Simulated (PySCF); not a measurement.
**C$_{7}$H$_{7}$OS (charge +1): density, localisation and related maps**

Input

```
{"job": {"kind": "uv", "xc": "B3LYP", "basis": "def2-SVPD", "nstates": 8, "ntriplets": 3}, "charge": 1, "multiplicity": 1}
C      3.675990     0.012138     1.720080
C      2.827975     0.202512     0.881433
C      1.861188     0.408770    -0.059635
C      1.164920     1.245572    -0.901717
C      0.808499    -0.095431    -0.860659
C     -0.195161    -1.050727    -1.038016
S     -1.522561    -0.463076     0.406121
C     -2.884987    -0.083912    -0.742820
O     -1.025502     0.814074     0.867967
H      4.416528    -0.143390     2.453214
H      1.030323     2.231002    -1.282931
H     -0.732965    -0.985888    -1.977137
H      0.068464    -2.067262    -0.765773
H     -3.723121     0.244190    -0.131660
H     -3.166847    -0.980650    -1.283541
H     -2.610341     0.721022    -1.416831
```

Run with:

```sh
OMP_NUM_THREADS=1 python probes_run.py task.json out
```

Geometry: GFN2-xTB.

Level of theory: B3LYP/def2-SVPD, SCF density, gas phase in PySCF.

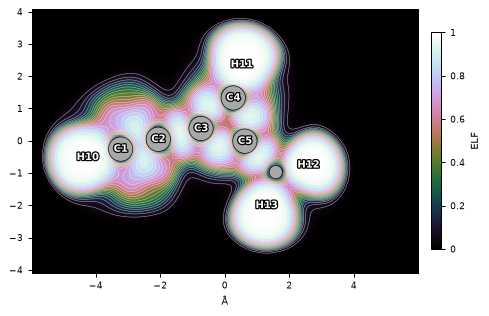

Figure 1. Electron localisation function on the plane of atoms C3, C4 and C5. Grey discs cover the atomic cores.

What does the map show?

The section cuts through C and H sites.
C–C (1.21 Å): the ELF peaks at about 0.85 between the atoms; a short, multiple covalent bond.
C–H (1.05 Å): the ELF climbs to about 1 towards the hydrogen, as it does in any bond to H (a covalent bond by its length).
C–C (1.36 Å): the ELF peaks at about 0.95 between the atoms (localised, covalent bonding).

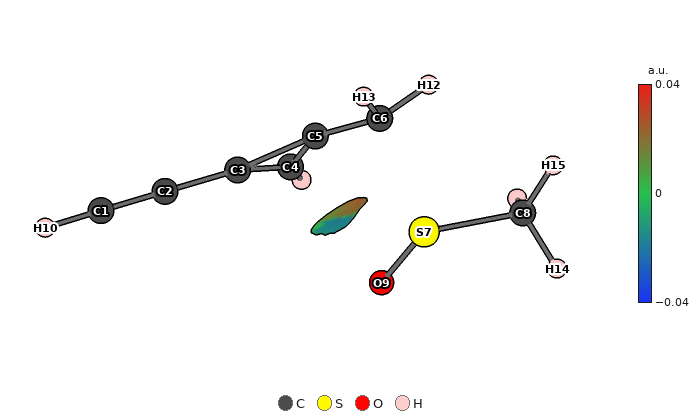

Figure 2. Non-covalent interaction (NCI) plot: the surface where the reduced density gradient is 0.4, for densities under 0.05 a.u., coloured by sign(λ₂)ρ; seen from one side.

Which non-covalent interactions does the plot reveal?

Between C5 and C4 on one side and O9 and S7 on the other: a weak contact, attractive (blue-green) on one side and crowded (olive to red) on the other.

Time and hardware: the TDDFT B3LYP/def2-SVPD run behind this (16 atoms in its input) took 67 s of wall time on one thread of Arm Neoverse V2, with a peak memory of 0.95 GiB. The host was shared with other jobs.
